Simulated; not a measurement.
# Alloy of SnO2 and TiO2 (17 of 24 Sn sites exchanged), 72 atoms

Wanted: the relaxed alloy cell and its gap (PBEsol and HSE06).

All numbers are computed with an electronic-structure code (PAW, plane waves).

## Step 1: Starting point

72 atoms (17 Ti, 7 Sn, 48 O); a = 9.293 Å, b = 9.293 Å, c = 9.071 Å, α = 90.00°, β = 90.00°, γ = 90.00°. All atoms were shaken off their sites by about 0.02 Å along each axis.

The runs, in order: (2) PBEsol cell relaxation at the single k point (¼, ¼, ¼), on 7 threads of Arm Neoverse-V2; (3) HSE06 single point at the Γ point alone, on 7 threads of Arm Neoverse-V2.

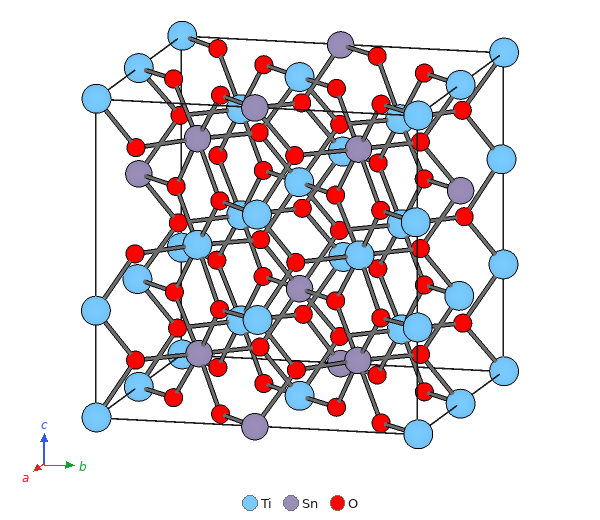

The starting cell, seen slightly off an axis (titanium blue, tin purple, oxygen red). Atoms on faces are repeated.

## Step 2: Relaxing cell and atoms with PBEsol

in.yaml

```yaml
crystal:
  lattice:
    - [9.292960, 0.000000, 0.000000]
    - [0.000000, 9.292960, 0.000000]
    - [0.000000, 0.000000, 9.070716]
  atoms:
    - { symbol: Ti, position: [0.000892, 0.003036, 0.001458] }
    - { symbol: Ti, position: [0.001857, 0.001427, 0.336697] }
    - { symbol: Ti, position: [0.001268, 0.995163, 0.666121] }
    - { symbol: Ti, position: [0.999765, 0.503229, 0.333442] }
    - { symbol: Ti, position: [0.999880, 0.501468, 0.664065] }
    - { symbol: Ti, position: [0.499107, 0.000812, 0.998255] }
    - { symbol: Ti, position: [0.500467, 0.996815, 0.336431] }
    - { symbol: Ti, position: [0.500869, 0.500849, 0.996831] }
    - { symbol: Ti, position: [0.502293, 0.499831, 0.667364] }
    - { symbol: Ti, position: [0.248561, 0.251461, 0.170149] }
    - { symbol: Ti, position: [0.249153, 0.252180, 0.500467] }
    - { symbol: Ti, position: [0.250698, 0.251086, 0.833358] }
    - { symbol: Ti, position: [0.250035, 0.751299, 0.168746] }
    - { symbol: Ti, position: [0.252650, 0.751778, 0.499490] }
    - { symbol: Ti, position: [0.252743, 0.746995, 0.828810] }
    - { symbol: Ti, position: [0.750627, 0.249993, 0.506512] }
    - { symbol: Ti, position: [0.748333, 0.753167, 0.500025] }
    - { symbol: Sn, position: [0.002421, 0.495483, 0.998883] }
    - { symbol: Sn, position: [0.499242, 0.000779, 0.666490] }
    - { symbol: Sn, position: [0.500166, 0.500567, 0.332739] }
    - { symbol: Sn, position: [0.750211, 0.255015, 0.165512] }
    - { symbol: Sn, position: [0.749402, 0.249758, 0.839571] }
    - { symbol: Sn, position: [0.744589, 0.747051, 0.168985] }
    - { symbol: Sn, position: [0.748366, 0.749947, 0.832815] }
    - { symbol: O, position: [0.150932, 0.153535, 0.998324] }
    - { symbol: O, position: [0.154184, 0.151233, 0.335163] }
    - { symbol: O, position: [0.148566, 0.153029, 0.662863] }
    - { symbol: O, position: [0.150292, 0.648616, 0.000453] }
    - { symbol: O, position: [0.153481, 0.651309, 0.334763] }
    - { symbol: O, position: [0.151365, 0.651939, 0.666237] }
    - { symbol: O, position: [0.656550, 0.150788, 0.003323] }
    - { symbol: O, position: [0.651596, 0.152017, 0.333651] }
    - { symbol: O, position: [0.651707, 0.157541, 0.665376] }
    - { symbol: O, position: [0.647027, 0.654459, 0.997987] }
    - { symbol: O, position: [0.650061, 0.652634, 0.332430] }
    - { symbol: O, position: [0.653852, 0.653455, 0.664589] }
    - { symbol: O, position: [0.346746, 0.348630, 0.996957] }
    - { symbol: O, position: [0.350639, 0.347311, 0.333512] }
    - { symbol: O, position: [0.348150, 0.347424, 0.665638] }
    - { symbol: O, position: [0.351177, 0.848707, 0.998131] }
    - { symbol: O, position: [0.346843, 0.847689, 0.332394] }
    - { symbol: O, position: [0.348039, 0.847340, 0.665329] }
    - { symbol: O, position: [0.850139, 0.348310, 0.000757] }
    - { symbol: O, position: [0.849876, 0.345217, 0.328190] }
    - { symbol: O, position: [0.848722, 0.345692, 0.669246] }
    - { symbol: O, position: [0.847761, 0.846656, 0.998494] }
    - { symbol: O, position: [0.848635, 0.845826, 0.327986] }
    - { symbol: O, position: [0.850904, 0.846187, 0.666100] }
    - { symbol: O, position: [0.097712, 0.404721, 0.167637] }
    - { symbol: O, position: [0.094663, 0.400863, 0.499424] }
    - { symbol: O, position: [0.102673, 0.401239, 0.831947] }
    - { symbol: O, position: [0.097914, 0.900464, 0.166198] }
    - { symbol: O, position: [0.092342, 0.903375, 0.499157] }
    - { symbol: O, position: [0.094295, 0.898068, 0.833070] }
    - { symbol: O, position: [0.597226, 0.403323, 0.163548] }
    - { symbol: O, position: [0.598472, 0.405262, 0.500810] }
    - { symbol: O, position: [0.598868, 0.401336, 0.836745] }
    - { symbol: O, position: [0.597883, 0.902555, 0.166991] }
    - { symbol: O, position: [0.600564, 0.902628, 0.499682] }
    - { symbol: O, position: [0.595013, 0.901466, 0.832805] }
    - { symbol: O, position: [0.402717, 0.095400, 0.168313] }
    - { symbol: O, position: [0.404546, 0.098209, 0.499249] }
    - { symbol: O, position: [0.400418, 0.102390, 0.835852] }
    - { symbol: O, position: [0.401477, 0.598783, 0.168359] }
    - { symbol: O, position: [0.401642, 0.598094, 0.501196] }
    - { symbol: O, position: [0.402332, 0.599133, 0.834132] }
    - { symbol: O, position: [0.903151, 0.098307, 0.167004] }
    - { symbol: O, position: [0.906915, 0.097515, 0.501112] }
    - { symbol: O, position: [0.901034, 0.099013, 0.833323] }
    - { symbol: O, position: [0.901456, 0.597964, 0.162179] }
    - { symbol: O, position: [0.901609, 0.595709, 0.499561] }
    - { symbol: O, position: [0.902923, 0.592808, 0.834873] }
  symmetry: { detect: false }
kpoints:
  mp_grid: { grid: [1, 1, 1], shift: [0.25, 0.25, 0.25] }
hamiltonian:
  xc: pbesol
scf:
  occupations: { method: fermi_dirac, width: 0.01 }
relax:
  f_tol: 0.03
  max_steps: 80
  escape_saddle: false
  adjacent_minimum: "off"
  cell: { fix: [alpha, beta, gamma] }
output:
  forces: true
  eigenvalues: true
  populations: true
```

Only the run's report was kept, not its log:

```csv
item,value
plane waves,15323
k points,1
bands,367
electrons,590
SCF iterations of the last step,6
free energy (eV),-110695.6291
E at zero smearing (eV),-110695.6291
Fermi energy (eV),10.082
largest force (eV/Å),0.029 on atom 54
pressure (GPa),0.03
```

Wall time 1.9 min (7 threads of Arm Neoverse-V2, shared host); peak memory 2 GiB.

Step by step (solves on a freshly chosen basis count as rows, and their energies jump a little):

```csv
accepted step,energy change (eV),largest force component (eV/Å),SCF cycles,pressure (GPa)
1,0.000,2.511,12,1.12
2,-3.100,0.883,9,-0.92
3,-3.232,0.624,8,-0.09
4,-3.453,0.337,8,-0.75
5,-3.531,0.115,7,0.12
6,-3.536,0.058,8,0.02
7,-3.538,0.027,8,0.00
8,-3.548,0.027,6,0.03
```

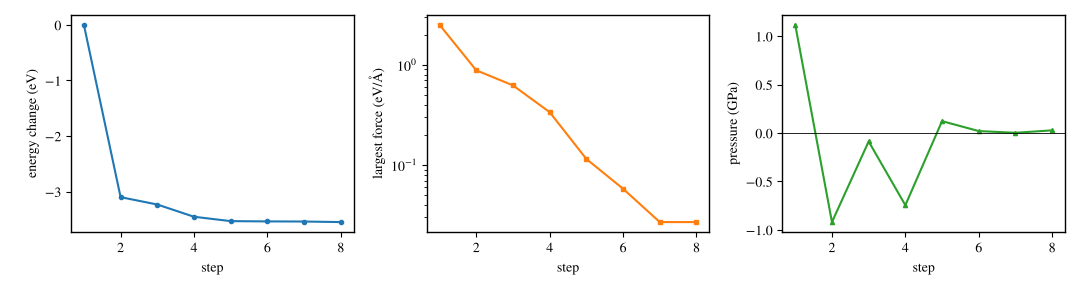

Energy, largest force component and pressure along the relaxation.

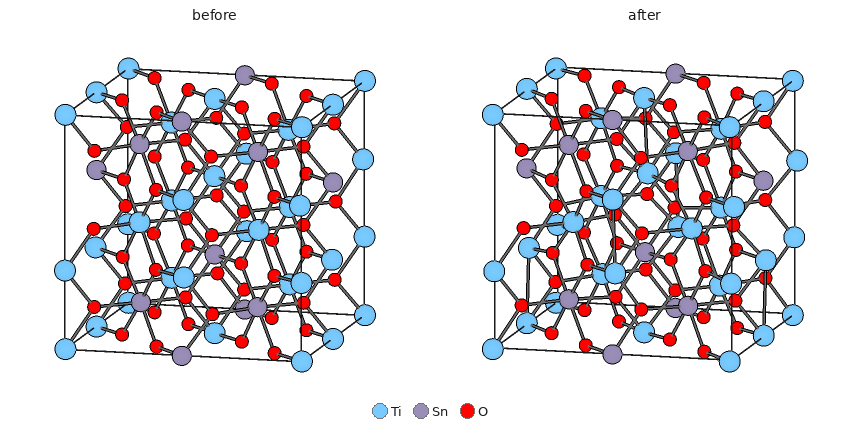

The cell before and after the relaxation.

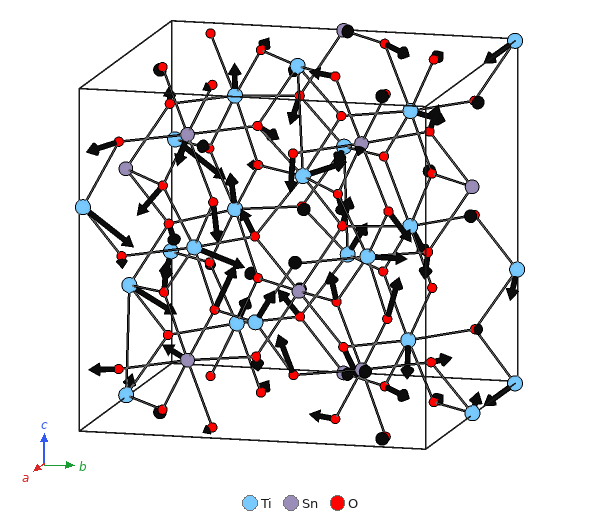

The relaxed cell; black arrows show the larger shifts of the atoms, drawn 9 times longer.

|  | before | after | change |
| --- | --- | --- | --- |
| a (Å) | 9.293 | 9.302 | +0.09 % |
| b (Å) | 9.293 | 9.308 | +0.16 % |
| c (Å) | 9.071 | 9.074 | +0.03 % |
| volume (Å³/atom) | 10.880 | 10.911 | +0.29 % |

Bond lengths by pair after relaxation (within a distance cut, which drops stretched bonds):

```csv
pair,count,mean (Å),spread (Å),least,most
O–Sn,42,2.054,0.014,2.023,2.096
O–Ti,102,1.969,0.070,1.831,2.181
```

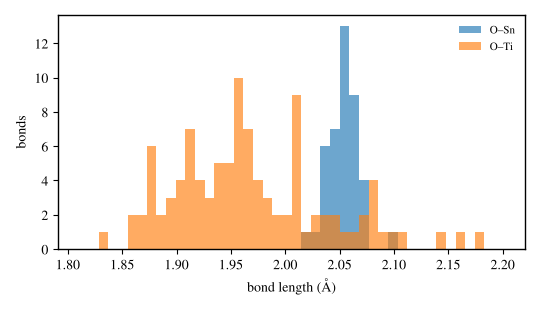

Spread of the bond lengths.

At the single k point (¼, ¼, ¼) the filled levels end at 8.908 eV and the empty ones begin at 11.255 eV, a spacing of 2.35 eV.

## Step 3: HSE06 single point

in.yaml

```yaml
crystal:
  lattice:
    - [9.301655, 0.000000, 0.000000]
    - [0.000000, 9.307928, 0.000000]
    - [0.000000, 0.000000, 9.073721]
  atoms:
    - { symbol: Ti, position: [0.009247, 0.994197, 0.995816] }
    - { symbol: Ti, position: [0.006597, 0.999468, 0.327919] }
    - { symbol: Ti, position: [0.998245, 0.009660, 0.653900] }
    - { symbol: Ti, position: [0.001907, 0.509034, 0.345014] }
    - { symbol: Ti, position: [0.006539, 0.499725, 0.660173] }
    - { symbol: Ti, position: [0.495186, 0.000768, 0.005146] }
    - { symbol: Ti, position: [0.496054, 0.009936, 0.327273] }
    - { symbol: Ti, position: [0.497786, 0.496591, 0.992860] }
    - { symbol: Ti, position: [0.493334, 0.510544, 0.671260] }
    - { symbol: Ti, position: [0.238781, 0.251748, 0.177415] }
    - { symbol: Ti, position: [0.252334, 0.250492, 0.513387] }
    - { symbol: Ti, position: [0.251574, 0.250201, 0.844650] }
    - { symbol: Ti, position: [0.260026, 0.752632, 0.158621] }
    - { symbol: Ti, position: [0.246509, 0.754644, 0.489018] }
    - { symbol: Ti, position: [0.239808, 0.753789, 0.823907] }
    - { symbol: Ti, position: [0.747251, 0.264321, 0.500559] }
    - { symbol: Ti, position: [0.744564, 0.763982, 0.499569] }
    - { symbol: Sn, position: [0.007779, 0.498817, 0.999886] }
    - { symbol: Sn, position: [0.495556, 0.999786, 0.666134] }
    - { symbol: Sn, position: [0.495109, 0.499512, 0.334669] }
    - { symbol: Sn, position: [0.751374, 0.246206, 0.170900] }
    - { symbol: Sn, position: [0.751380, 0.246010, 0.830035] }
    - { symbol: Sn, position: [0.750955, 0.749878, 0.169663] }
    - { symbol: Sn, position: [0.751372, 0.748635, 0.829763] }
    - { symbol: O, position: [0.152556, 0.153172, 0.001351] }
    - { symbol: O, position: [0.151720, 0.150273, 0.332719] }
    - { symbol: O, position: [0.155371, 0.149903, 0.665990] }
    - { symbol: O, position: [0.158034, 0.657671, 0.998943] }
    - { symbol: O, position: [0.154984, 0.652242, 0.333602] }
    - { symbol: O, position: [0.151485, 0.653572, 0.668702] }
    - { symbol: O, position: [0.647098, 0.146082, 0.000469] }
    - { symbol: O, position: [0.646789, 0.150599, 0.343466] }
    - { symbol: O, position: [0.655311, 0.149214, 0.656420] }
    - { symbol: O, position: [0.649065, 0.645511, 0.000076] }
    - { symbol: O, position: [0.654514, 0.650675, 0.343612] }
    - { symbol: O, position: [0.645812, 0.652223, 0.656410] }
    - { symbol: O, position: [0.342310, 0.349142, 0.000718] }
    - { symbol: O, position: [0.343097, 0.340658, 0.334673] }
    - { symbol: O, position: [0.348371, 0.342796, 0.666090] }
    - { symbol: O, position: [0.345821, 0.849329, 0.000074] }
    - { symbol: O, position: [0.346651, 0.844838, 0.333441] }
    - { symbol: O, position: [0.342222, 0.843057, 0.666268] }
    - { symbol: O, position: [0.852495, 0.344775, 0.999838] }
    - { symbol: O, position: [0.849306, 0.350711, 0.343211] }
    - { symbol: O, position: [0.853465, 0.347495, 0.657538] }
    - { symbol: O, position: [0.858833, 0.846968, 0.000244] }
    - { symbol: O, position: [0.852911, 0.849816, 0.343147] }
    - { symbol: O, position: [0.849175, 0.852202, 0.656597] }
    - { symbol: O, position: [0.100398, 0.397336, 0.177216] }
    - { symbol: O, position: [0.101452, 0.403018, 0.499491] }
    - { symbol: O, position: [0.103225, 0.397318, 0.822877] }
    - { symbol: O, position: [0.100692, 0.902864, 0.167208] }
    - { symbol: O, position: [0.100341, 0.902137, 0.500508] }
    - { symbol: O, position: [0.100144, 0.901121, 0.833706] }
    - { symbol: O, position: [0.593613, 0.402095, 0.158443] }
    - { symbol: O, position: [0.597593, 0.399519, 0.509898] }
    - { symbol: O, position: [0.592460, 0.405667, 0.831888] }
    - { symbol: O, position: [0.592870, 0.907171, 0.168311] }
    - { symbol: O, position: [0.596190, 0.899346, 0.490251] }
    - { symbol: O, position: [0.594922, 0.903389, 0.842215] }
    - { symbol: O, position: [0.401152, 0.096243, 0.167329] }
    - { symbol: O, position: [0.394804, 0.096935, 0.490835] }
    - { symbol: O, position: [0.399081, 0.100961, 0.842081] }
    - { symbol: O, position: [0.399942, 0.602211, 0.158675] }
    - { symbol: O, position: [0.393379, 0.597465, 0.509721] }
    - { symbol: O, position: [0.401730, 0.596675, 0.833068] }
    - { symbol: O, position: [0.907367, 0.088696, 0.167611] }
    - { symbol: O, position: [0.909551, 0.097561, 0.498010] }
    - { symbol: O, position: [0.910205, 0.089975, 0.831799] }
    - { symbol: O, position: [0.907014, 0.593559, 0.176747] }
    - { symbol: O, position: [0.909120, 0.597079, 0.502268] }
    - { symbol: O, position: [0.904773, 0.591523, 0.822985] }
kpoints:
  mp_grid: { grid: [1, 1, 1] }
hamiltonian:
  xc: hse06
scf:
  occupations: { method: fermi_dirac, width: 0.01 }
output:
  forces: true
  eigenvalues: true
  populations: true
  eigenstates: { kpoints: [[0, 0, 0]], e_range: [-6.0, 6.0], localisation: true }
```

Only the run's report was kept, not its log:

```csv
item,value
plane waves,15323
k points,1
bands,367
electrons,590
SCF iterations,24
outer exchange loops,3
free energy (eV),-111981.7724
E at zero smearing (eV),-111981.7724
Fermi energy (eV),10.016
largest force (eV/Å),0.287 on atom 47
```

Wall time 5.8 min (7 threads of Arm Neoverse-V2, shared host); peak memory 5.4 GiB.

At the Γ point alone the filled levels end at 8.155 eV and the empty ones begin at 11.877 eV, a spacing of 3.72 eV.

The states next to the gap (eigenstates.tsv), from the top filled level:

```csv
level (eV),spin,filling,atoms sharing it,main element,its share,largest atom
0.00,both,2.00,45.7,O,0.98,–
3.72,both,0.00,16.2,Ti,0.71,Ti8 (0.14)
3.78,both,0.00,16.9,Ti,0.72,Ti6 (0.12)
3.86,both,0.00,22.2,Ti,0.77,–
3.93,both,0.00,19.7,Ti,0.79,Ti12 (0.12)
3.97,both,0.00,18.3,Ti,0.80,Ti1 (0.13)
3.99,both,0.00,19.7,Ti,0.81,Ti14 (0.11)
4.02,both,0.00,14.2,Ti,0.76,Ti5 (0.15)
```

On these atoms HSE06 leaves forces up to 0.29 eV/Å (on O47), as they were relaxed at another level of theory (and may have been on other k points).

## Step 4: What came out

| level | time | k points | top filled to lowest empty (eV) |
| --- | --- | --- | --- |
| PBEsol, relaxation | 1.9 min (7 CPU threads) | (¼, ¼, ¼) | 2.35 |
| HSE06 | 5.8 min (7 CPU threads) | Γ | 3.72 |

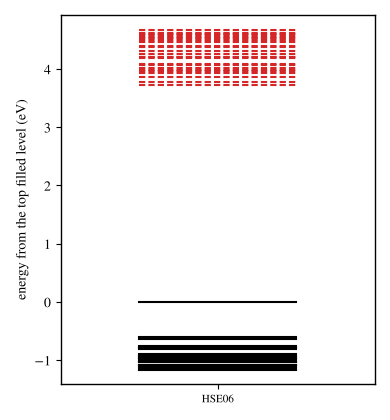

Levels near the gap by HSE06: filled black, empty red and dashed.

| quantity | value |
| --- | --- |
| relaxation | 8 recorded steps, 3.55 eV gained |
| largest shift | 0.19 Å (Ti3) |
| relaxed cell | a = 9.302 Å, b = 9.308 Å, c = 9.074 Å, α = 90.00°, β = 90.00°, γ = 90.00° |
| mean bonds | O–Sn 2.054, O–Ti 1.969 Å |

**What this shows.** Relaxation gains 3.55 eV, with shifts up to 0.19 Å (Ti3), while the volume changes by +0.3 %. The mean lengths of the listed bonds run from O–Ti 1.97 Å to O–Sn 2.05 Å. Rows on different k points differ by sampling as well as by level. With one k point the spacing samples only the states that fold onto it, so it can exceed the gap over the zone.
